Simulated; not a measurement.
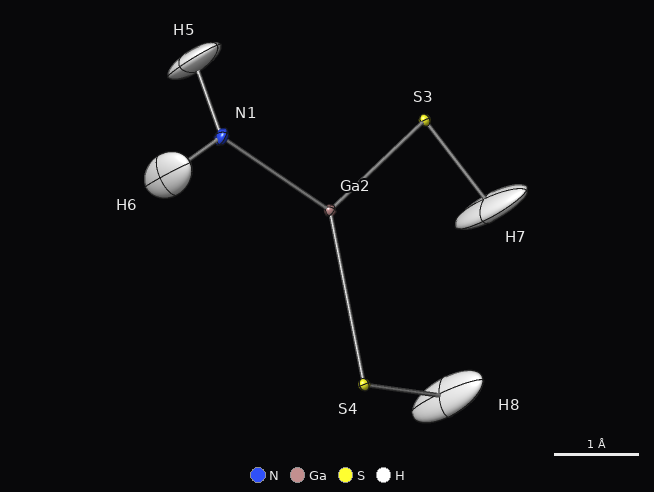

Displacement ellipsoids at the 50 % level, from the internal vibrations of the free molecule (harmonic, no overall translation or rotation; no half-axis is drawn under 0.075 Å). Vibrations computed with RKS PBE0-D4/def2-TZVP. Temperature: 100 K.

Which atom moves most?

H7, H8, with U_eq = 0.0701 Å².

Does H7 move more along its bond or across it?

Across it: the root-mean-square amplitude is 0.090 Å along the bond and up to 0.416 Å across, since bending and torsion are softer than stretching.

Give the displacement parameters, one line for each set of equivalent atoms.

```json
{"atom": "N1", "U_eq (Å²)": "0.0044", "rms amplitudes (Å)": "0.045, 0.073, 0.077"}
{"atom": "Ga2", "U_eq (Å²)": "0.00080", "rms amplitudes (Å)": "0.021, 0.028, 0.034"}
{"atom": "S3, S4", "U_eq (Å²)": "0.0014", "rms amplitudes (Å)": "0.027, 0.034, 0.049"}
{"atom": "H5, H6", "U_eq (Å²)": "0.0422", "rms amplitudes (Å)": "0.087, 0.170, 0.300"}
{"atom": "H7, H8", "U_eq (Å²)": "0.0701", "rms amplitudes (Å)": "0.088, 0.171, 0.416"}
```

A run of the PBE0-D4/def2-TZVP vibrational analysis behind this (8 atoms in its input) took 82 s on 4 threads (processor not recorded). The program was a development build.
